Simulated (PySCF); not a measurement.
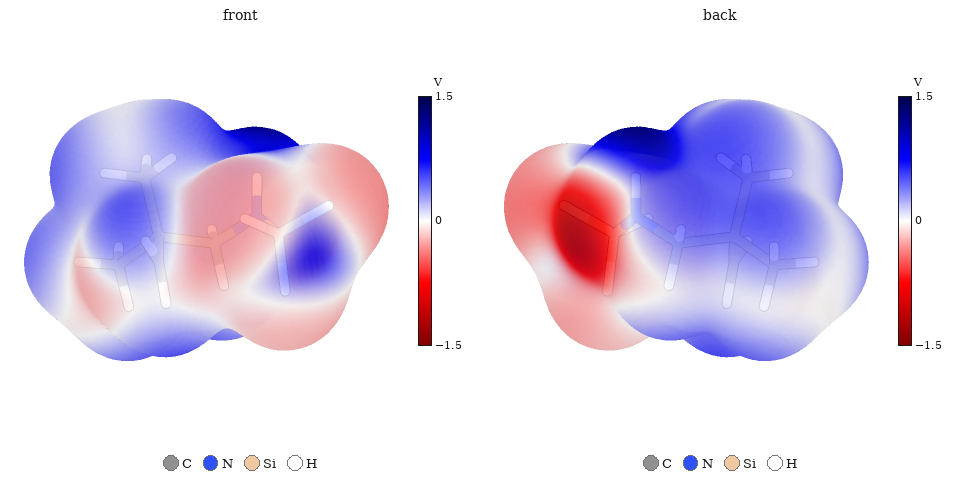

C5H14NSi (SMILES [CH2]C(C)(C)CN[SiH3]) (doublet). The molecular electrostatic potential painted on the density surface at 0.001 e/bohr³, seen from the front and from behind; the colour scale runs from red (negative) to blue (positive).

Geometry: GFN2-xTB.

These are results of PySCF, UKS B3LYP, pcH-1 on C H N Si, non-relativistic, mean-field spin-orbit, GIAO, not measurements.

```csv
atom,x (Å),y (Å),z (Å)
C,-0.2723,-0.0465,1.4657
C,-0.7734,-0.1024,0.0836
C,-2.0103,-1.0222,0.0040
C,-1.1360,1.2921,-0.4285
C,0.3166,-0.7411,-0.8410
N,1.5176,0.0260,-0.9815
Si,2.6042,0.2941,0.3271
H,-0.3014,0.8620,2.0333
H,-0.0197,-0.9560,1.9758
H,-2.8046,-0.6361,0.6385
H,-1.7593,-2.0266,0.3355
H,-2.3773,-1.0751,-1.0188
H,-1.4490,1.2504,-1.4704
H,-0.2815,1.9601,-0.3465
H,-1.9523,1.7076,0.1582
H,0.5877,-1.7108,-0.4168
H,-0.1215,-0.9069,-1.8304
H,1.4026,0.7858,-1.6347
H,2.8246,-1.0123,0.9414
H,3.8015,0.8070,-0.3446
H,2.1949,1.2680,1.3496
```

Where is the surface potential most negative and most positive?

Answer. The most negative region (about −1.1 V, or −25 kcal/mol for a unit charge) lies over N6, the most positive (about +1.2 V, or +28 kcal/mol for a unit charge) over H18. N6 is a likely acceptor of a hydrogen bond.

Cost: the PySCF run behind this (21 atoms in its input) needed 3.3 min (wall time) on one thread of AMD EPYC, with a peak memory of 1.1 GiB. The host was shared with other jobs.
